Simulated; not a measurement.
# MoSSe/MoSSe (bilayer of trigonal-prismatic sheets): the gap up the ladder of methods

Wanted: a ladder of band gaps for MoSSe/MoSSe (bilayer of trigonal-prismatic sheets), cheapest first.

Calculated with an electronic-structure code; density functionals, hybrids and G0W0, plane waves, PAW.

## (1) The starting structure

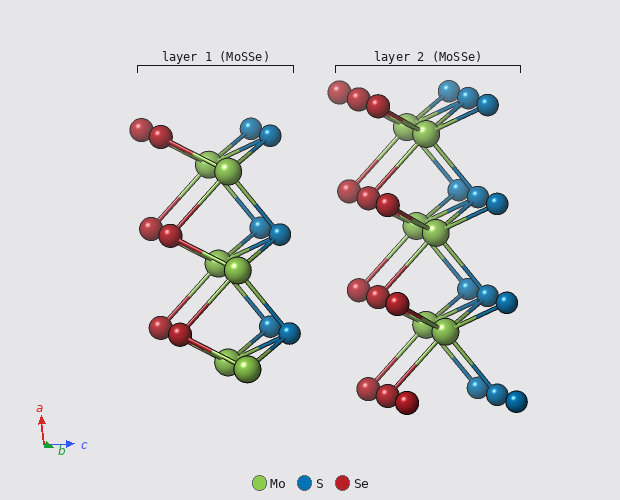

Start, viewed from the side, with the c axis across the page; molybdenum green, sulfur blue, selenium red. 3×2×1 cells are drawn. Bonds to atoms that aren't drawn are left out. Some periodic images of atoms are drawn too.

The cell holds 6 atoms: 2 Mo, 2 S and 2 Se. Cell: a = 3.217 Å, b = 3.217 Å, c = 42.000 Å, α = 90.0°, β = 90.0°, γ = 120.0°. Regions: layer 1 (MoSSe), 3 atoms (1 Mo, 1 S and 1 Se); layer 2 (MoSSe), 3 atoms (1 Mo, 1 S and 1 Se). Vacuum lies along c.

The structure was relaxed with PBE-D3(BJ). The runs that relaxed it are not among those shown. The Coulomb interaction is cut off across the vacuum.

## (2) PBE on the 9×9×1 mesh

The cheap functional maps the bands first; the places of the edges decide which points the dearer methods must see.

This step: DFT, PBE, plane waves, PAW; PAW set soft_1.

File input.yaml:

```yaml
crystal:
  lattice:
    - [3.2167932101, 0.0, 0.0]
    - [-1.6083966051, 2.7858246387, 0.0]
    - [0.0, 0.0, 42.0]
  atoms:
    - { symbol: Mo, position: [0.3333333333, 0.6666666667, 0.4289612056] }
    - { symbol: S, position: [0.6666666667, 0.3333333333, 0.4653944444] }
    - { symbol: Se, position: [0.6666666667, 0.3333333333, 0.3882719404] }
    - { symbol: Mo, position: [0.6666666667, 0.3333333333, 0.5752284647] }
    - { symbol: S, position: [0.0, 0.0, 0.6117280596] }
    - { symbol: Se, position: [0.0, 0.0, 0.5345905573] }
  periodic: [true, true, false]
kpoints:
  mp_grid: { grid: [9, 9, 1] }
  band_path:
    path:
      - [0, 0, 0]
      - [0.5, 0, 0]
      - [0.3333333333333, 0.3333333333333, 0]
      - [0, 0, 0]
    npoints: 10
hamiltonian:
  xc: pbe
  pseudopotentials: { kind: paw, paw: { folder: soft_1 } }
scf:
  occupations: { method: fermi_dirac, width: 0.02 }
  n_extra_bands: 6
output:
  eigenvalues: true
  write_density: true
  write_potential: true
  elf: true
  volumetric_format: npy
```

On the command line:

```
$ dft run input.yaml --threads 4 --pin off --max-ram 17510MiB --backend cpu --events-out ev --progress --plain --runs-dir out
```

Numbers of over 12 decimals in the logs are rounded to 6 here.

Output:

```text
scf.n_extra_bands = 6 over 36 filled bands (N_el = 72.0): the run solves 42 bands
Engine: dft, x86_64-unknown-linux-gnu
Pseudopotentials: kind: paw
Pseudopotential: Mo, paw, valence charge 14, recommended cutoff 420 eV (normal), soft_1/Mo.paw
Pseudopotential: S, paw, valence charge 6, recommended cutoff 420 eV (normal), soft_1/S.paw
Pseudopotential: Se, paw, valence charge 16, recommended cutoff 420 eV (normal), soft_1/Se.paw
Functional definition: PBE
  parameter kappa = 0.804
  parameter beta = 0.066725
  exchange = pbe_x(kappa = kappa, mu = beta*pi^2/3)
  correlation = pbe_c(beta = beta)
Crystal: 6 atoms, lattice volume = 376.380 Å³
Basis set: ecut = 420 eV, 7473 PW (Γ)
Bands: 42, of which v1, the nominal top of the filled ones, is band 36 counted from 1 (35 counted from 0)
Symmetry: 6 space group operations
Space group: P3m1 (ITA 156), of the structure as read, at distance tolerance 7.2e-5 Å
k-points: 12 of 81 (time reversal used)
Non-local potential: Mo, projectors of the file, l = 0: 3, l = 1: 2, l = 2: 2, l = 3: 1
Non-local potential: S, projectors of the file, l = 0: 2, l = 1: 2, l = 2: 1
Non-local potential: Se, projectors of the file, l = 0: 2, l = 1: 2, l = 2: 3, l = 3: 1
PAW form: soft (Blöchl's): semilocal exchange-correlation on the pseudo side does not see the compensation charge
PAW one-centre angular grid: Mo, 590 points (default); XC on 64 Gauss nodes
PAW one-centre angular grid: S, 110 points (default); XC on 64 Gauss nodes
PAW one-centre angular grid: Se, 590 points (default); XC on 64 Gauss nodes
Initial density: superposition of atomic densities (neutral atoms: chi_scale 0, normalization atom)
Initial wavefunctions: pseudopotential atomic-orbital guess
Functional: x = pbe(κ = 0.804, μ = 0.219515), c = pbe(β = 0.066725)
SCF iter   1: F=—  HF=-22661.407346 eV  |F-HF|=—  |Δ(HF+E_count)|=         —  Δρ=4.30e-2  dr2=1.08e1  ethr=3.10e-3  ⟨swp⟩=17.1  Hψ=3373  notcnv=0
preconditioner: auto → Resta (q_TF=auto, 2.071 Å⁻¹)  ε∞=2.9  [insulator: Δε(μ)=1.200 eV  Ē_g=8.351 eV  σ=0.020 eV  W_gap=1.00  n_scr=26 (ndim 8)  ℏωp=11.5 eV  f_vac=0.688  D(μ)=0.00/eV (n_scr^D=0)  ε∞_Penn≈2.9  vacuum switching on, ρ_ref=5.1e-3 e/Å³]
SCF iter   2: F=—  HF=-22660.071618 eV  |F-HF|=—  |Δ(HF+E_count)|=    1.34e0  Δρ=2.63e-2  dr2=8.63e0  ethr=3.10e-3  ⟨swp⟩=4.8  Hψ=1426  notcnv=0  defer=18
preconditioner: auto → LDOS  [insulator: Δε(μ)=0.079 eV  Ē_g=7.278 eV  σ=0.020 eV  W_gap=0.53  n_scr=26 (ndim 8)  ℏωp=11.5 eV  f_vac=0.689  D(μ)=0.81/eV (n_scr^D=8)  ε∞_Penn≈3.5  β→1.0]
SCF iter   3: F=—  HF=-22659.269830 eV  |F-HF|=—  |Δ(HF+E_count)|=   8.02e-1  Δρ=1.16e-2  dr2=2.11e0  ethr=3.10e-3  ⟨swp⟩=4.8  Hψ=1098  notcnv=0  defer=16
SCF iter   4: F=—  HF=-22659.086731 eV  |F-HF|=—  |Δ(HF+E_count)|=   1.83e-1  Δρ=5.89e-3  dr2=1.10e0  ethr=2.93e-3  ⟨swp⟩=3.8  Hψ=942  notcnv=0  defer=19
SCF iter   5: F=—  HF=-22659.000810 eV  |F-HF|=—  |Δ(HF+E_count)|=   8.59e-2  Δρ=3.15e-3  dr2=1.94e-1  ethr=1.53e-3  ⟨swp⟩=4.3  Hψ=1096  notcnv=0  defer=17
SCF iter   6: F=—  HF=-22658.990304 eV  |F-HF|=—  |Δ(HF+E_count)|=   1.05e-2  Δρ=1.67e-3  dr2=6.87e-2  ethr=2.70e-4  ⟨swp⟩=3.8  Hψ=819  notcnv=0  defer=17
SCF iter   7: F=—  HF=-22658.985103 eV  |F-HF|=—  |Δ(HF+E_count)|=   5.20e-3  Δρ=4.59e-4  dr2=3.64e-3  ethr=9.54e-5  ⟨swp⟩=3.6  Hψ=745  notcnv=0  defer=17
SCF iter   8: F=—  HF=-22658.985137 eV  |F-HF|=—  |Δ(HF+E_count)|=   3.39e-5  Δρ=3.18e-4  dr2=4.93e-4  ethr=5.05e-6  ⟨swp⟩=3.3  Hψ=1042  notcnv=0  defer=18
SCF iter   9: F=—  HF=-22658.985125 eV  |F-HF|=—  |Δ(HF+E_count)|=   1.26e-5  Δρ=1.65e-4  dr2=9.57e-5  ethr=6.84e-7  ⟨swp⟩=3.0  Hψ=1004  notcnv=0  defer=17
SCF iter  10: F=—  HF=-22658.985139 eV  |F-HF|=—  |Δ(HF+E_count)|=   1.47e-5  Δρ=6.53e-5  dr2=6.25e-6  ethr=1.33e-7  ⟨swp⟩=3.2  Hψ=871  notcnv=0  defer=17
SCF iter  11: F=—  HF=-22658.985149 eV  |F-HF|=—  |Δ(HF+E_count)|=   9.53e-6  Δρ=2.19e-5  dr2=8.59e-7  ethr=8.68e-9  ⟨swp⟩=3.2  Hψ=1074  notcnv=0  defer=17
SCF iter  12: F=-22658.985150 eV  HF=-22658.985150 eV  |F-HF|=8.94e-9  |Δ(HF+E_count)|=   1.35e-6  Δρ=5.45e-6  dr2=9.55e-8  ethr=1.39e-10  ⟨swp⟩=16.2  Hψ=2584  notcnv=0
SCF 1 converged in 12 iterations: F = -22658.985150 eV  dr2 = 9.55e-8
[...]
NSCF: frozen V_eff on 31 k-points
WARN: The output density's exchange-correlation potential varies sharply where the density is thin. Do not read a vacuum level from v_tot or v_xc, or from such a field of the output density. On a cell that repeats whose density bears no net charge and no dipole along the vacuum's axis use v_es (v_loc + v_h of the components); under efield.dipole_correction with no amplitude use v_es + v_field, which holds any externa [...]
SCF converged after 12 iterations
Free energy (F): -22658.985150 eV
Harris-Foulkes:  -22658.985150 eV  (|F-HF|=8.94e-9)
Internal energy: -22658.985150 eV  (E = F + TS)
E sigma→0 (E₀):  -22658.985150 eV
Fermi energy:    -4.676276 eV
--- Per-component energies (eV) ---
  E_band       = -2194.630267
  E_kinetic    = 1279.764532
  E_local      = -357126.438764  (includes V_loc(G=0)·N_el)
  E_nonlocal   = -343.165534
  E_hartree    = 177748.526330
  E_xc         = -702.129207
  E_vxc        = -787.924703  (∫ρ·V_xc dr)
  E_paw        = -11900.368300  (= ΣΔE_a)
  E_vpaw       = -713.947876  (= ΣTr[D̂ρ^β])
  E_aug_tail   = -0.000646  (compensation charges beyond the density's cutoff)
  E_ewald      = 168384.826440
  E_smearing   = -0.000000  (= −TS)
  E_closure    = -0.000000  (closes the sum)
  Σ components = -22658.985150   (vs F -22658.985150, Δ=0.00e0)
--- Band table (eV; the first three rows and the last of 12) ---
  k-point 0: bands = [... 32 lower, -6.5015, -6.5015, -5.7377, -5.1020, -3.0579, -3.0579, -2.6850, -2.6850, ... 2 higher]
  k-point 1: bands = [... 32 lower, -6.7284, -6.5185, -5.7251, -5.3536, -3.3652, -3.1605, -3.0253, -2.7169, ... 2 higher]
  k-point 2: bands = [... 32 lower, -6.8355, -6.7559, -6.2750, -5.8954, -3.9519, -3.4415, -3.4105, -2.8654, ... 2 higher]
  k-point 11: bands = [... 32 lower, -7.8901, -7.5416, -5.8966, -5.3525, -4.2356, -3.6769, -3.1490, -2.5798, ... 2 higher]
```

The job ended after 15 s (4 threads of Intel Xeon Platinum 8375C at 2.90GHz (Ice Lake), shared host; peak memory 0.88 GiB; 53 s of CPU time).

In the SCF lines HF is the Harris–Foulkes energy and dr2 the Hartree energy of the density residual, in eV; the loop may stop once dr2 is under the threshold and the program's other checks hold. Hψ counts applications of the Hamiltonian.

This step gave:

```yaml
filled_bands: 36
gap: 0.8664 eV
valence_top_at: Γ
conduction_bottom_at: K
least_direct_gap: 1.117 eV
cell_height: 42 Å
thickness_between_outer_atoms: 9.385 Å
ionisation_potential_top_face: 5.757 eV
electron_affinity_top_face: 4.891 eV
```

The gap is indirect, with the least direct gap 0.25 eV higher.

## (3) PBE+SOC on the 9×9×1 mesh

Spin-orbit coupling can split or shift the edges; a non-collinear run measures by how much.

This step: DFT, PBE with spin-orbit coupling, plane waves, PAW; PAW set soft_1.

Changes to input.yaml since step 2:

```diff
@@ -16,19 +16,14 @@
   band_path:
-    path:
-      - [0, 0, 0]
-      - [0.5, 0, 0]
-      - [0.3333333333333, 0.3333333333333, 0]
-      - [0, 0, 0]
-    npoints: 10
+    path: [[0.0, 0.0, 0.0], [0.5, 0.0, 0.0], [0.3333333333, 0.3333333333, 0.0]]
+    npoints: 1
 hamiltonian:
   xc: pbe
-  pseudopotentials: { kind: paw, paw: { folder: soft_1 } }
+  pseudopotentials: { kind: paw_fr, paw: { folder: soft_1 } }
 scf:
   occupations: { method: fermi_dirac, width: 0.02 }
-  n_extra_bands: 6
+  n_extra_bands: 12
+magnetization:
+  noncollinear: true
+  spin_orbit: true
 output:
   eigenvalues: true
-  write_density: true
-  write_potential: true
-  elf: true
-  volumetric_format: npy
```

Output:

```text
[...]
non-collinear run that drives no moment, with spin-orbit: no starting moment large enough to seed its density (crystal.atoms[].spin), no starting occupations that ask for one, no magnetisation constraint and no magnetic field, so the semilocal B_xc is pinned to zero
Crystal: 6 atoms, lattice volume = 376.380 Å³
Basis set: ecut = 420 eV, 7473 PW (Γ)
Bands: 84, of which v1, the nominal top of the filled ones, is band 72 counted from 1 (71 counted from 0)
Symmetry: 6 space group operations + 6 with time reversal
[...]
k-points: 12 of 81 (time reversal used)
Projection manifold: j_resolved (fully-relativistic pseudo-atomic orbitals)
[...]
SCF iter   1: F=—  HF=-22664.090530 eV  |F-HF|=—  |Δ(HF+E_count)|=         —  Δρ=4.31e-2  dr2=1.09e1  dr2_m=0.00e0 (ungated)  ethr=3.10e-3  |M|=0.00e0 ∫|m|=0.00e0 μB  |m|>n=0.0e0 m-floor=0.0e0 τ_xc=0.0e0  β_m=0.30  ⟨swp⟩=11.9  Hψ=6523  notcnv=0
[...]
site 1: m = (+0.0000, +0.0000, +0.0000) μB, |m| = 0.0000 μB  (R = 0.99 Å)
  site 2: m = (+0.0000, +0.0000, +0.0000) μB, |m| = 0.0000 μB  (R = 1.04 Å)
  site 3: m = (+0.0000, +0.0000, +0.0000) μB, |m| = 0.0000 μB  (R = 0.99 Å)
  site 4: m = (+0.0000, +0.0000, +0.0000) μB, |m| = 0.0000 μB  (R = 0.99 Å)
  site 5: m = (+0.0000, +0.0000, +0.0000) μB, |m| = 0.0000 μB  (R = 1.04 Å)
Free energy (F): -22661.661164 eV
[...]
Internal energy: -22661.661164 eV  (E = F + TS)
E sigma→0 (E₀):  -22661.661164 eV
Fermi energy:    -4.672493 eV
[...]
--- Band table (eV; the first three rows and the last of 12) ---
  k-point 0: bands = [... 68 lower, -5.7334, -5.7334, -5.0929, -5.0929, -3.1078, -3.1078, -3.0212, -3.0212, ... 8 higher]
  k-point 1: bands = [... 68 lower, -5.7308, -5.7171, -5.3474, -5.3419, -3.3857, -3.3744, -3.1670, -3.1532, ... 8 higher]
  k-point 2: bands = [... 68 lower, -6.2728, -6.2643, -5.8985, -5.8810, -3.9645, -3.9348, -3.4604, -3.4427, ... 8 higher]
  k-point 11: bands = [... 68 lower, -5.9770, -5.8100, -5.4313, -5.2649, -4.2429, -4.2293, -3.6834, -3.6693, ... 8 higher]
[key lines of the parts left out:]
SCF converged after 14 iterations
Magnetization: |M| = 0.0000 μB,  M = (+0.0000, +0.0000, +0.0000) μB
```

It took 78 s on 4 threads; peak memory 2.6 GiB; 4.7 min of CPU time.

Numbers from this step:

| Quantity | Value |
| --- | --- |
| gap | 0.8500 eV |
| valence top at | Γ |
| conduction bottom at | K |
| least direct gap | 1.022 eV |
| cell height | 42 Å |
| thickness between outer atoms | 9.385 Å |
| ionisation potential (top face) | 5.750 eV |
| electron affinity (top face) | 4.900 eV |

The gap stands −0.02 eV against PBE.

## (4) HSE06 on the 6×6×1 mesh

HSE06 mixes in a quarter of exact exchange at short range. Exchange couples all pairs of k points, which makes a full band path dear, so levels are read on the mesh and at chosen points.

This step: DFT, HSE06, plane waves, PAW; PAW set soft_1.

Changes to input.yaml since step 3:

```diff
@@ -14,3 +14,3 @@
 kpoints:
-  mp_grid: { grid: [9, 9, 1] }
+  mp_grid: { grid: [6, 6, 1] }
   band_path:
@@ -19,11 +19,12 @@
 hamiltonian:
-  xc: pbe
-  pseudopotentials: { kind: paw_fr, paw: { folder: soft_1 } }
+  xc: hse06
+  pseudopotentials: { kind: paw, paw: { folder: soft_1 } }
 scf:
-  occupations: { method: fermi_dirac, width: 0.02 }
-  n_extra_bands: 12
-magnetization:
-  noncollinear: true
-  spin_orbit: true
+  occupations: { method: fixed }
+  n_extra_bands: 6
 output:
   eigenvalues: true
+  write_density: true
+  write_potential: true
+  elf: true
+  volumetric_format: npy
```

Output:

```text
[...]
davidson cushion auto → on  (no smearing: the cushion is to keep the highest requested band from converging to the state above it; pin scf.eigensolver.cushion to override)
Crystal: 6 atoms, lattice volume = 376.380 Å³
Basis set: ecut = 420 eV, 7473 PW (Γ)
Bands: 42, of which v1, the nominal top of the filled ones, is band 36 counted from 1 (35 counted from 0)
[... 1 set-up line as in the run before ...]
[...]
k-points: 7 of 36 (time reversal used)
[...]
k-point 0: bands = [... 32 lower, -7.0419, -7.0419, -6.2426, -5.5179, -2.8061, -2.8061, -2.4395, -2.4395, ... 2 higher]
  k-point 1: bands = [... 32 lower, -7.4844, -7.1894, -6.4703, -6.0954, -3.5730, -3.0747, -3.0305, -2.6162, ... 2 higher]
  k-point 2: bands = [... 32 lower, -7.6206, -7.3360, -6.9957, -6.8449, -3.6855, -3.5778, -2.9952, -2.9392, ... 2 higher]
  k-point 6: bands = [... 32 lower, -8.6879, -8.3095, -6.3473, -5.7349, -4.2183, -3.5853, -2.8796, -2.2523, ... 2 higher]
  the weakly bound empty levels are not read free of the cell's end (exact_exchange)
[key lines of the parts left out:]
Free energy (F): -22666.946082 eV
Fermi energy:    -5.517871 eV
```

The job ended after 2.7 min (4 threads; peak memory 5.9 GiB; 9.5 min of CPU time).

This step gave:

| Property | Result |
| --- | --- |
| gap | 1.300 eV |
| valence top at | Γ |
| conduction bottom at | K |
| least direct gap | 1.517 eV |
| ionisation potential (top face) | 6.223 eV |
| electron affinity (top face) | 4.924 eV |

The gap stands +0.43 eV against PBE.

## (5) G0W0@PBE, 6×6×1 mesh, 555 empty bands, screening to 75 eV, PAW set soft_1 files

Now the one-shot GW correction: screening in the RPA, then the self-energy of the levels asked for. This step takes PAW set soft_1 files.

This step: G0W0 on PBE, plane waves, PAW; PAW set soft_1.

Changes to input.yaml since step 4:

```diff
@@ -15,7 +15,4 @@
   mp_grid: { grid: [6, 6, 1] }
-  band_path:
-    path: [[0.0, 0.0, 0.0], [0.5, 0.0, 0.0], [0.3333333333, 0.3333333333, 0.0]]
-    npoints: 1
 hamiltonian:
-  xc: hse06
+  xc: pbe
   pseudopotentials: { kind: paw, paw: { folder: soft_1 } }
@@ -23,8 +20,8 @@
   occupations: { method: fixed }
-  n_extra_bands: 6
-output:
-  eigenvalues: true
-  write_density: true
-  write_potential: true
-  elf: true
-  volumetric_format: npy
+  convergence: { dr2_threshold: 1.0e-10 }
+gw:
+  n_empty_bands: 555
+  ecut_chi: 75.0
+  qp_bands: [v2, c2]
+  qp_kpoints: band_edges
+  screening: { model: contour_deformation }
```

Output:

```text
[...]
Crystal: 6 atoms, lattice volume = 376.380 Å³
Basis set: ecut = 420 eV, 7473 PW (Γ)
Bands: 44, of which v1, the nominal top of the filled ones, is band 36 counted from 1 (35 counted from 0)
[... 1 set-up line as in the run before ...]
[...]
k-points: 7 of 36 (time reversal used)
[...]
1    38     -3.3166   -14.0018    -4.0266   -18.6318  0.7294    -2.7027    -2.7131  root
[...]
6    35     -5.8945   -19.1296     0.5436   -18.6990  0.7231    -5.7818    -5.7816  root
     6    36     -5.3511   -19.0929     0.5454   -18.6564  0.7227    -5.2424    -5.2421  root
     6    37     -4.2351   -16.0346    -3.7493   -20.4572  0.7177    -3.5491    -3.5618  root
     6    38     -3.6768   -16.0256    -3.7650   -20.4692  0.7170    -2.9858    -2.9983  root
[key lines of the parts left out:]
SCF converged after 17 iterations
Free energy (F): -22658.984704 eV
Fermi energy:    -5.102030 eV
```

Elapsed: 7.8 min, on 4 threads; peak memory 6.9 GiB; 28 min of CPU time.

Numbers from this step:

- bands summed: 591
- plane waves in the screening matrix: 539
- G0W0 gap on the mesh: 1.363 eV
- k of the valence top: 0, 0, 0
- k of the conduction bottom: 0.1667, 0.1667, 0
- starting gap on the mesh: 0.8669 eV
- least direct G0W0 gap on the computed points: 1.680 eV

The gap on the mesh goes from 0.87 eV to 1.36 eV, a correction of +0.50 eV, though a band edge has moved to another state.

## (6) Gap and cost by level

Times are wall times on 4 threads of Intel Xeon Platinum 8375C at 2.90GHz (Ice Lake), shared host, good to a factor of about two. G0W0 rows are gaps on the mesh, lowered by the amount that the mesh misses the start's edges, a rough step that assumes the same correction there, and left as they are where G0W0 moved an edge. Each GW time includes its own self-consistent start, and the row with a band path holds that path's cost.

```tsv
level	mesh	empty bands, cutoff	gap (eV)	least direct gap (eV)	time
PBE	9×9×1	-	0.87	1.12	15 s
PBE+SOC	9×9×1	-	0.85	1.02	78 s
HSE06	6×6×1	-	1.30	1.52	2.7 min
G0W0@PBE	6×6×1	555, 75 eV	1.36	-	7.8 min
```

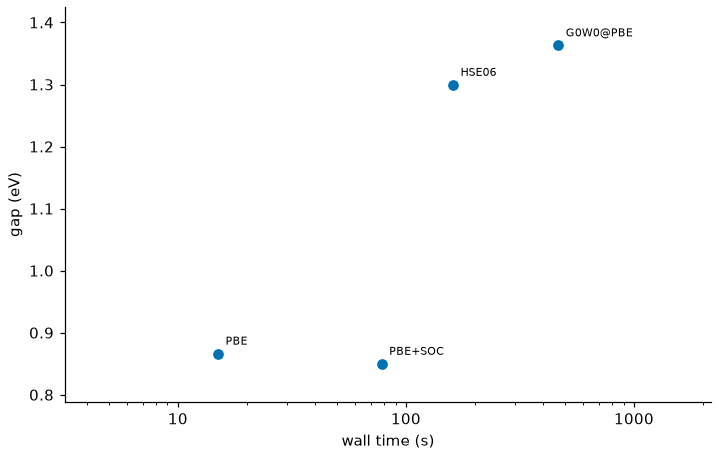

Gap against wall time for each level.

## (7) Outcome

| Property | Result |
| --- | --- |
| PBE | 0.87 eV |
| PBE+SOC | 0.85 eV |
| HSE06 | 1.30 eV |
| G0W0@PBE | 1.36 eV (591 bands) |
| how G0W0 is read | gap on the mesh, lowered by the amount that the mesh misses the start's edges, a rough step that assumes the same correction there |
| known limits | not at the basis limit; coarse mesh for a sheet; no spin-orbit coupling |

What this shows: The lowest rung within 0.25 eV of G0W0@PBE is HSE06 (1.30 eV). Of the functionals, HSE06 lies nearest G0W0@PBE (−0.06 eV), at 0.35 times its time. Spin-orbit coupling changes the PBE gap by −0.02 eV; only rows marked SOC hold it. G0W0 puts an edge on another state, which the coupling can shift by another amount. Bands and cutoff are finite, so the gap is not at the basis limit. The miss can reach some tenths of an eV and take either sign; the mesh is an error of its own. The mesh in the plane is coarse for a sheet; gap and any exciton binding can still move on denser ones.

[Paths, hosts, dates, memory and timing lines, banners, echoed tables and standing remarks are left out of the program output.]

[Logs are printed without paths, hosts, clocks, repeated set-up lines and the standing remarks that a program may print on its own settings, such as how far it seeks lower states.]

[Runs of the session that timed out or met a known fault of the program may be left out.]

[Cells called generated may have been cut or substituted from an entry of the Crystallography Open Database or the Materials Project.]

[Hosts, paths, dates, database ids (printed as entryN), source tags and the programs' standing remarks are cut or masked in the printed files.]
